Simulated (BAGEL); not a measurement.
# SiH2SeF (SMILES F[SiH][SeH]): levels of theory compared

Aim: a comparison of 4 runs (UHF/STO-3G, UHF/3-21G, UHF/6-31G*, UHF/cc-pVDZ) of SiH2SeF. 

The results are computed with BAGEL 1.2.2.

## (1) The structure to begin with

SiH2SeF has 5 atoms, charge 0, and is taken as a doublet. SMILES: `F[SiH][SeH]`. One bond was lengthened or shortened from a relaxed shape.

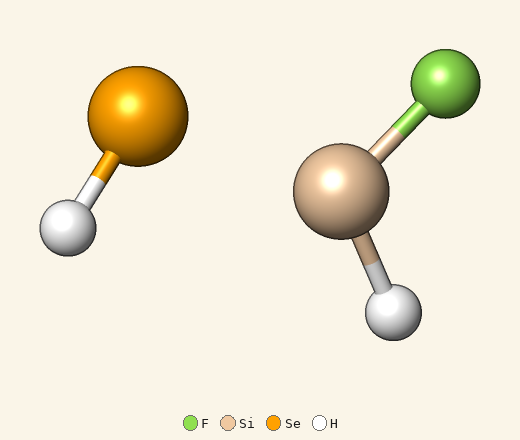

The structure, seen from a chosen angle (fluorine green, silicon light orange, selenium orange, hydrogen white).

## (2) The energy at UHF/STO-3G (density fitting with qzvpp-jkfit) (run 1)

input.json reads:

```json
{ "bagel" : [

{
  "title" : "molecule",
  "basis" : "sto-3g",
  "df_basis" : "qzvpp-jkfit",
  "angstrom" : "true",
  "geometry" : [
    { "atom" : "F", "xyz" : [   -0.893700,   -1.559538,    1.320020 ] },
    { "atom" : "Si", "xyz" : [   -0.990900,   -0.355038,    0.266220 ] },
    { "atom" : "Se", "xyz" : [    1.408800,    0.693300,    0.205500 ] },
    { "atom" : "H", "xyz" : [   -1.366400,   -0.965738,   -1.048480 ] },
    { "atom" : "H", "xyz" : [    0.953100,    1.703200,   -0.760900 ] }
  ]
},
{ "title" : "uhf", "nopen" : 1 },
{ "title" : "print", "file" : "orbitals.molden", "orbitals" : "true" }

]}
```

Started as:

```bash
$ BAGEL_NUM_THREADS=1 BAGEL input.json > input.out
```

The program printed:

```text
* using 1 threads per process

  ===============================================================
  ===============================================================

  *** Geometry ***

  { "atom" : "F", "xyz" : [     -1.688848,     -2.947100,      2.494476 ] },
  { "atom" : "Si", "xyz" : [     -1.872530,     -0.670925,      0.503083 ] },
  { "atom" : "Se", "xyz" : [      2.662246,      1.310147,      0.388339 ] },
  { "atom" : "H", "xyz" : [     -2.582122,     -1.824980,     -1.981340 ] },
  { "atom" : "H", "xyz" : [      1.801098,      3.218582,     -1.437893 ] },

  Number of auxiliary basis functions:      507

  Since a DF basis is specified, we compute 2- and 3-index integrals:
    o Being stored without compression. Storage requirement is 0.005 GB

  Number of basis functions:       34
  Number of electrons      :       59

    * METHOD: MOLECULE                             0.19

  *** Open-shell HF ***

  === Nuclear Repulsion ===
   213.2608732083

      * DIIS with orbital gradients will be used.

  === UHF iteration (sto-3g) ===
      0      -2758.21417853          0.02557148           0.06
      1      -2758.31207051          0.00730671           0.06
      2      -2758.32095126          0.00237706           0.06
      3      -2758.32238264          0.00094839           0.06
      4      -2758.32320143          0.00019220           0.06
      5      -2758.32327399          0.00007918           0.06
      6      -2758.32329292          0.00004494           0.06
      7      -2758.32330048          0.00001670           0.06
      8      -2758.32330150          0.00000875           0.06
      9      -2758.32330188          0.00000558           0.06
     10      -2758.32330209          0.00000294           0.06
     11      -2758.32330212          0.00000133           0.06
     12      -2758.32330212          0.00000066           0.06
     13      -2758.32330212          0.00000030           0.06
     14      -2758.32330212          0.00000014           0.06
     15      -2758.32330212          0.00000007           0.06
     16      -2758.32330212          0.00000004           0.06
     17      -2758.32330212          0.00000003           0.06
     18      -2758.32330212          0.00000001           0.06
     19      -2758.32330212          0.00000001           0.06
    * SCF iteration converged.

    * S^2 (UHF) is 0.7703

    * Permanent dipole moment:
           (    1.221391,    -0.194414,     0.380080) a.u.

    * METHOD: UHF                                  1.30

    * METHOD: PRINT                                0.00

  ===============================================================
```

Wall time 1.6 s (1 thread of Arm Neoverse V1, shared host).

## (3) The energy at UHF/3-21G (density fitting with qzvpp-jkfit) (run 2)

calc.json reads:

```json
{ "bagel" : [

{
  "title" : "molecule",
  "basis" : "3-21g",
  "df_basis" : "qzvpp-jkfit",
  "angstrom" : "true",
  "geometry" : [
    { "atom" : "F", "xyz" : [      -0.893700,      -1.559538,       1.320020 ] },
    { "atom" : "Si", "xyz" : [      -0.990900,      -0.355038,       0.266220 ] },
    { "atom" : "Se", "xyz" : [       1.408800,       0.693300,       0.205500 ] },
    { "atom" : "H", "xyz" : [      -1.366400,      -0.965738,      -1.048480 ] },
    { "atom" : "H", "xyz" : [       0.953100,       1.703200,      -0.760900 ] }
  ]
},

{
  "title" : "uhf",
  "nopen" : 1
},

{
  "title" : "print",
  "file" : "orbitals.molden",
  "orbitals" : "true"
}

]}
```

Started as:

```bash
$ BAGEL_NUM_THREADS=1 BAGEL calc.json > calc.out
```

The program printed:

```text
* using 1 threads per process

  ===============================================================
  ===============================================================

  *** Geometry ***

  { "atom" : "F", "xyz" : [     -1.688848,     -2.947100,      2.494476 ] },
  { "atom" : "Si", "xyz" : [     -1.872530,     -0.670925,      0.503083 ] },
  { "atom" : "Se", "xyz" : [      2.662246,      1.310147,      0.388339 ] },
  { "atom" : "H", "xyz" : [     -2.582122,     -1.824980,     -1.981340 ] },
  { "atom" : "H", "xyz" : [      1.801098,      3.218582,     -1.437893 ] },

  Number of auxiliary basis functions:      507

  Since a DF basis is specified, we compute 2- and 3-index integrals:
    o Being stored without compression. Storage requirement is 0.009 GB

  Number of basis functions:       48
  Number of electrons      :       59

    * METHOD: MOLECULE                             0.19

  *** Open-shell HF ***

  === Nuclear Repulsion ===
   213.2608732083

      * DIIS with orbital gradients will be used.

  === UHF iteration (3-21g) ===
      0      -2775.83688445          0.04170813           0.09
      1      -2775.91661336          0.02599249           0.08
      2      -2775.93791678          0.01546556           0.08
      3      -2775.94789813          0.00097553           0.08
      4      -2775.94839125          0.00039108           0.08
      5      -2775.94849919          0.00016316           0.08
      6      -2775.94853241          0.00006591           0.08
      7      -2775.94854208          0.00003058           0.08
      8      -2775.94854485          0.00001490           0.08
      9      -2775.94854544          0.00000842           0.08
     10      -2775.94854562          0.00000461           0.08
     11      -2775.94854571          0.00000298           0.08
     12      -2775.94854574          0.00000217           0.08
     13      -2775.94854576          0.00000146           0.08
     14      -2775.94854577          0.00000071           0.08
     15      -2775.94854577          0.00000037           0.08
     16      -2775.94854577          0.00000019           0.09
     17      -2775.94854577          0.00000008           0.08
     18      -2775.94854577          0.00000005           0.09
     19      -2775.94854577          0.00000003           0.09
     20      -2775.94854577          0.00000002           0.09
     21      -2775.94854577          0.00000002           0.08
     22      -2775.94854577          0.00000001           0.09
     23      -2775.94854577          0.00000001           0.09
    * SCF iteration converged.

    * S^2 (UHF) is 0.7678

    * Permanent dipole moment:
           (    0.934944,    -0.459486,     0.601690) a.u.

    * METHOD: UHF                                  2.18

    * METHOD: PRINT                                0.01

  ===============================================================
```

Run time: 2.5 s. Hardware: 1 thread of Arm Neoverse V1, shared host.

Run 3 isn't shown in full; the table further down has it.

## (4) A single-point energy at UHF/cc-pVDZ (density fitting with qzvpp-jkfit) (run 4)

job.json reads:

```json
{ "bagel": [

{
  "title": "molecule",
  "basis": "cc-pvdz.json",
  "df_basis": "qzvpp-jkfit",
  "angstrom": true,
  "geometry": [
    { "atom": "F", "xyz": [      -0.893700,      -1.559538,       1.320020 ] },
    { "atom": "Si", "xyz": [      -0.990900,      -0.355038,       0.266220 ] },
    { "atom": "Se", "xyz": [       1.408800,       0.693300,       0.205500 ] },
    { "atom": "H", "xyz": [      -1.366400,      -0.965738,      -1.048480 ] },
    { "atom": "H", "xyz": [       0.953100,       1.703200,      -0.760900 ] }
  ]
},

{
  "title": "uhf",
  "nopen": 1
},

{
  "title": "print",
  "file": "orbitals.molden",
  "orbitals": true
}

]}
```

The basis set cc-pVDZ is read from a file made from the Basis Set Exchange's data (not shown).

Started as:

```bash
$ BAGEL_NUM_THREADS=1 BAGEL job.json > job.out
```

The program printed:

```text
* using 1 threads per process

  ===============================================================
  ===============================================================

  *** Geometry ***

  { "atom" : "F", "xyz" : [     -1.688848,     -2.947100,      2.494476 ] },
  { "atom" : "Si", "xyz" : [     -1.872530,     -0.670925,      0.503083 ] },
  { "atom" : "Se", "xyz" : [      2.662246,      1.310147,      0.388339 ] },
  { "atom" : "H", "xyz" : [     -2.582122,     -1.824980,     -1.981340 ] },
  { "atom" : "H", "xyz" : [      1.801098,      3.218582,     -1.437893 ] },

  Number of auxiliary basis functions:      507

  Since a DF basis is specified, we compute 2- and 3-index integrals:
    o Being stored without compression. Storage requirement is 0.019 GB

  Number of basis functions:       69
  Number of electrons      :       59

    * METHOD: MOLECULE                             0.24

  *** Open-shell HF ***

  === Nuclear Repulsion ===
   213.2608732083

      * DIIS with orbital gradients will be used.

  === UHF iteration (cc-pvdz.json) ===
      0      -2789.21237848          0.02643652           0.13
      1      -2789.30819426          0.01890400           0.13
      2      -2789.34551938          0.01143055           0.13
      3      -2789.36852087          0.00138234           0.13
      4      -2789.37032365          0.00064331           0.13
      5      -2789.37080204          0.00033347           0.13
      6      -2789.37101599          0.00012145           0.13
      7      -2789.37106344          0.00005545           0.13
      8      -2789.37108017          0.00002815           0.13
      9      -2789.37108522          0.00001579           0.13
     10      -2789.37108638          0.00000926           0.13
     11      -2789.37108663          0.00000544           0.13
     12      -2789.37108670          0.00000275           0.13
     13      -2789.37108674          0.00000143           0.13
     14      -2789.37108676          0.00000085           0.13
     15      -2789.37108676          0.00000057           0.13
     16      -2789.37108677          0.00000039           0.13
     17      -2789.37108677          0.00000026           0.13
     18      -2789.37108677          0.00000015           0.13
     19      -2789.37108677          0.00000006           0.13
     20      -2789.37108677          0.00000003           0.13
     21      -2789.37108677          0.00000001           0.13
     22      -2789.37108677          0.00000001           0.13
    * SCF iteration converged.

    * S^2 (UHF) is 0.7718

    * Permanent dipole moment:
           (    0.778546,    -0.377725,     0.551641) a.u.

    * METHOD: UHF                                  3.15

    * METHOD: PRINT                                0.01

  ===============================================================
```

It took 3.6 s on 1 thread of Arm Neoverse V1, shared host; peak memory 0.11 GiB.

## (5) All runs side by side

| run | level | energy (Eh) | dipole moment (D) | ⟨S²⟩ | wall time |
| --- | --- | --- | --- | --- | --- |
| 1 | UHF/STO-3G (density fitting with qzvpp-jkfit) | -2758.323302 | 3.29 | 0.770 | 1.6 s |
| 2 | UHF/3-21G (density fitting with qzvpp-jkfit) | -2775.948546 | 3.06 | 0.768 | 2.5 s |
| 3 | UHF/6-31G* (density fitting with qzvpp-jkfit, spherical functions) | -2789.075551 | 2.79 | 0.771 | 3.9 s |
| 4 | UHF/cc-pVDZ (density fitting with qzvpp-jkfit) | -2789.371087 | 2.61 | 0.772 | 3.6 s |

## (6) Results

| quantity | value |
| --- | --- |
| run 4: total energy | -2789.37109 Eh |
| run 4: dipole moment | 2.61 D |
| run 4: ⟨S²⟩ | 0.772 |

In words: The dipole moment (its size) runs from 2.61 D (UHF/cc-pVDZ) to 3.29 D (UHF/STO-3G). In run 1 the basis is minimal, so the values are rough. All runs together took 12 s, the longest 3.9 s.
